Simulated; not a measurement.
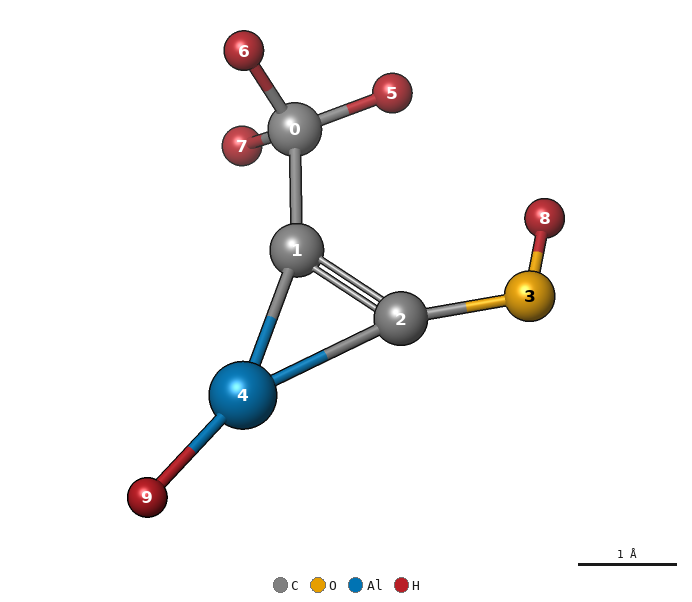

Starting geometry of the run. Atoms are numbered from 0, in the order of the input.

Input file:

```yaml
crystal:
  periodic: [false, false, false]
  atoms:
    - {symbol: C, position_ang: [-0.935234, -0.864320, -0.631173]}
    - {symbol: C, position_ang: [0.147859, 0.117858, -0.348269]}
    - {symbol: C, position_ang: [0.638249, 0.574928, 0.854244]}
    - {symbol: O, position_ang: [0.281761, 0.269094, 2.110127]}
    - {symbol: Al, position_ang: [1.517486, 1.350741, -0.579209]}
    - {symbol: H, position_ang: [-1.438612, -1.238886, 0.269172]}
    - {symbol: H, position_ang: [-0.540858, -1.731994, -1.167543]}
    - {symbol: H, position_ang: [-1.702821, -0.423020, -1.272460]}
    - {symbol: H, position_ang: [-0.435171, -0.379948, 2.093806]}
    - {symbol: H, position_ang: [2.550441, 2.274447, -1.325797]}
basis:
  gaussian: {orbitals: def2-SVP}
hamiltonian: {xc: {name: r2SCAN}, dispersion: d3bjatm}
md: {timestep: 2 fs, n_steps: 30, ensemble: nve, temperature: 300, initial_velocities: maxwell_boltzmann, seed: 270}
```

Command:

```sh
dft run in.yaml --threads 2 --pin off --events-out ev --progress --plain --max-ram 4352MiB
```

What the program printed (its end):

```
mean field -11824.49940666 eV, -434.5423382612 hartree, gradient 2.1e-5 eV, S^2 0.000000; 1 other end points of the search recorded, 0 dependent functions left out
the calculation of the forces begins
reference -11824.49941797 eV, -434.5423386769 hartree; 22, 22 occupied and 77, 77 virtual orbitals, 1100 factors
md step    30: t =    60.00 fs  T =   160.5 K  F+E_penalty+E_count = -11824.55429204 eV  E_kin = 0.165966 eV  conserved = -11824.38832565 eV  (30 SCF iters, 3 dispersion substeps)
Total energy: -11824.55430335 eV, -434.5443556773 hartree
Atom 0 at    -0.925847    -0.889311    -0.583508 Å, force     0.104590     0.358098     1.469344 eV/Å
Atom 1 at     0.133143     0.163016    -0.352322 Å, force     0.665363    -0.289570     0.468570 eV/Å
Atom 2 at     0.693525     0.595013     0.883325 Å, force    -1.380388    -0.602677    -1.593837 eV/Å
Atom 3 at     0.224451     0.236338     2.063039 Å, force     1.580978     0.924299     1.603896 eV/Å
Atom 4 at     1.531504     1.352955    -0.592298 Å, force    -0.029626    -0.011414     0.019873 eV/Å
Atom 5 at    -1.209946    -1.446936     0.369656 Å, force     0.114812     0.573261    -0.709222 eV/Å
Atom 6 at    -0.590034    -1.667297    -1.263958 Å, force     0.152757    -0.172040    -0.496579 eV/Å
Atom 7 at    -1.824045    -0.410433    -0.987752 Å, force    -0.294950    -0.146680    -0.144661 eV/Å
Atom 8 at    -0.575328    -0.258980     1.997403 Å, force    -1.223032    -0.888778    -0.397085 eV/Å
Atom 9 at     2.571576     2.265255    -1.286637 Å, force     0.309495     0.255501    -0.220300 eV/Å
Dipole moment:    -0.193137    -0.129175    -0.177051 e Å
```

Self-consistency was reached.

Time and hardware: the calculation behind this (10 atoms in its input) took 1.7 min (wall time) on 2 threads of Arm Neoverse V1. The host was shared, so the time is rough. The program was a development build.
